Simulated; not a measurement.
# What passes: Sc chain with one Na atom in line

The transmission of a Sc chain with one Na atom in line, at zero bias (PBE). The grey steps count the channels that the perfect lead has open at each energy, the most that could pass. Where they leave the plot they lie above its upper end. The atoms stand where they were built, without relaxation. Both spins are treated alike.

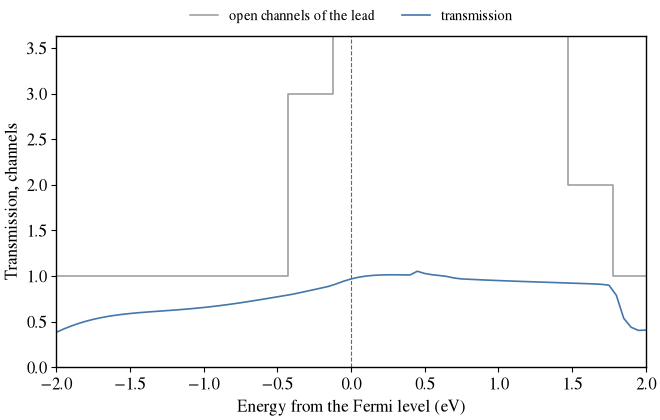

At the Fermi level the lead offers four channels for each spin, of which 0.967 gets through. That makes a conductance of 0.967 G₀ (G₀ = 2e²/h). The leads are straight, evenly spaced chains, which a free chain of such atoms needn't be.

Unless a measurement is named, the values are calculated.

Run time: 45 min on 2 threads of Arm Neoverse V2, shared host (SCF and transmission, PBE, NaSc12, 13 atoms, k-mesh 1×1×2, cutoff 420 eV).
